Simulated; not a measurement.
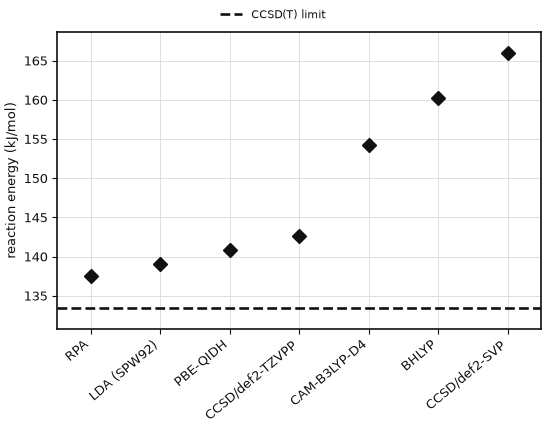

Electronic reaction energy of BNH₃F (NBF) + GeH₄ ([GeH4]) → BGeNH₆ (N[BH][GeH3]) + HF (F) (SMILES in brackets) at several levels (functionals in def2-TZVPP unless a basis is named), isolated molecules at PBE0-D4 triple-zeta geometries, minima by their frequencies, no zero-point or thermal terms. The line is frozen-core CCSD(T) at the basis limit (MP2 extrapolated from triple and quadruple zeta, plus CCSD(T) less MP2 in a smaller set). RPA and PBE-QIDH hold a correlation term that converges slowly with the basis, so part of the distance to the limit is basis error. No dispersion term is added to PBE-QIDH and BHLYP. The distance of CCSD/def2-TZVPP and CCSD/def2-SVP to the limit includes basis error. The limit lies 5.5 kJ/mol from CCSD(T)/def2-TZVPP, so the line itself is uncertain by a part of that.

Which level comes closest to the line (CCSD(T) limit), and which misses most?

Answer. Closest RPA (137.5 kJ/mol), against 133.4 kJ/mol; farthest CCSD/def2-SVP (166.0 kJ/mol).

Give the values.

Answer.
| level | kJ/mol | less CCSD(T) limit |
| --- | --- | --- |
| RPA | 137.5 | 4.1 |
| LDA (SPW92) | 139.1 | 5.7 |
| PBE-QIDH | 140.9 | 7.5 |
| CCSD/def2-TZVPP | 142.6 | 9.2 |
| CAM-B3LYP-D4 | 154.2 | 20.8 |
| BHLYP | 160.2 | 26.8 |
| CCSD/def2-SVP | 166.0 | 32.6 |
| CCSD(T) limit | 133.4 | 0.0 |

Note: no scalar relativity up to krypton; outer-core shells are correlated without core-valence functions, which makes the correlated values less sure.
